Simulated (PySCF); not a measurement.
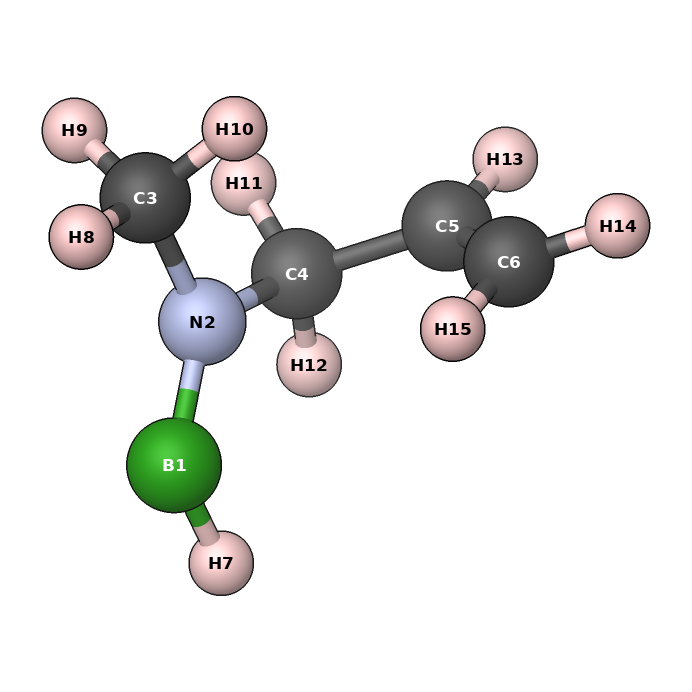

State: neutral, doublet. Computed geometry: GFN2-xTB optimisation. No frequency run is at hand to confirm it as a minimum. Method: UKS B3LYP, pcH-1 on B C H N, non-relativistic (PySCF 2.14.0). Fermi-contact and spin-dipolar terms alone, no spin-orbit part.

Which nucleus has the largest dipolar (anisotropic) hyperfine coupling?

11B at B1: principal values −42.1, −36.8, 78.9 MHz.

List the isotropic and dipolar parts for the nuclei with the largest dipolar parts, one of each equivalent set.

```csv
atom,isotope,a_iso (MHz),dipolar part (MHz)
B1,11B,431.3,"−42.1, −36.8, 78.9"
H7,1H,95.8,"−17.0, −4.3, 21.3"
H8,1H,0.5,"−6.2, −2.1, 8.4"
C4,13C,45.7,"−3.9, −3.4, 7.2"
H12,1H,0.3,"−4.2, −1.2, 5.4"
C3,13C,39.0,"−2.6, −2.4, 4.9"
N2,14N,9.0,"−4.5, 0.7, 3.8"
H9,1H,−2.1,"−2.3, −1.9, 4.3"
```

The geometry is semi-empirical. Around B such bond lengths and angles can be off by a tenth of an ångström or more and by several degrees, and values that hang on the shape move with them.

The PySCF run behind this (15 atoms in its input) needed 35 s on one thread of Arm Neoverse V2, with a peak memory of 0.98 GiB. The host was shared with other jobs.
